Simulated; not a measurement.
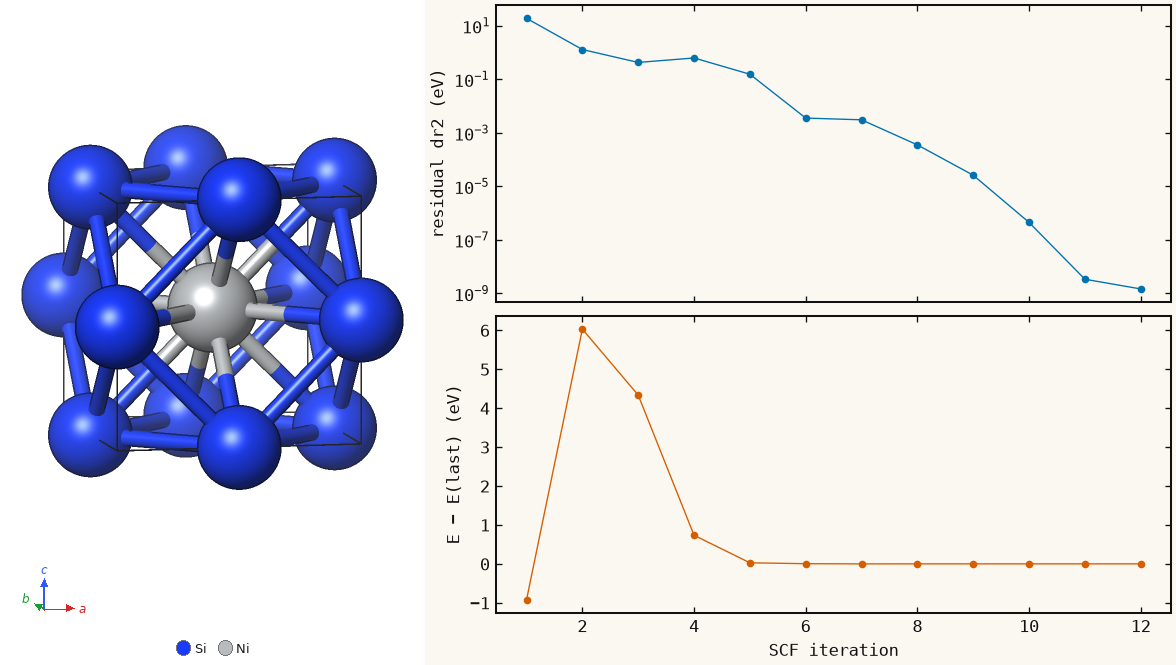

Beside the plot: the structure in its conventional cell.

The plot shows the SCF iterations of a calculation: density residual dr2, Harris–Foulkes energy less its last value. dr2 is the charge part; the magnetisation has a residual of its own.

Si3Ni (4 atoms in the cell), run with an electronic-structure code.

```
crystal:
  lattice:
    - [2.99503322, 0.0, 0.0]
    - [0.0, 2.99503322, 0.0]
    - [0.0, 0.0, 2.99503322]
  atoms:
    - { symbol: Si, position: [0.5, 0.0, 0.0] }
    - { symbol: Si, position: [0.0, 0.5, 0.0] }
    - { symbol: Si, position: [0.0, 0.0, 0.5] }
    - { symbol: Ni, position: [0.5, 0.5, 0.5], spin: 0.37 }
basis:
  ecutwfc: 420
kpoints:
  mp_grid: { grid: [12, 12, 12] }
hamiltonian:
  xc: pbe
scf:
  occupations: { method: gaussian, width: 0.1 }
  max_iter: 80
output:
  forces: true
  eigenvalues: true
  stress: true
magnetization:
  spin_polarized: true
```

Run as:
```bash
dft run input.yaml --threads 1 --pin off --max-ram 2560MiB --backend cpu --events-out ev --progress --plain --runs-dir out
```

Question: Was self-consistency reached?

Answer: Converged, in 12 iterations. The residual falls almost steadily, with no more than small rises or pauses.

Question: Read the residual at the first and at the last step drawn.

Answer: It starts near 20 and ends near 10⁻⁹ eV.

Question: Is anything amiss with this input?

Answer: The input holds a fault (a lattice far too small). The SCF closed all the same, which doesn't make the results meaningful for the real system.

The run behind this (4 atoms in its input) took 17 s on one thread of Intel Xeon at 2.5 GHz (Skylake/Cascade Lake), with a peak memory of 0.4 GiB. The host was shared with other jobs. The program was a development build.
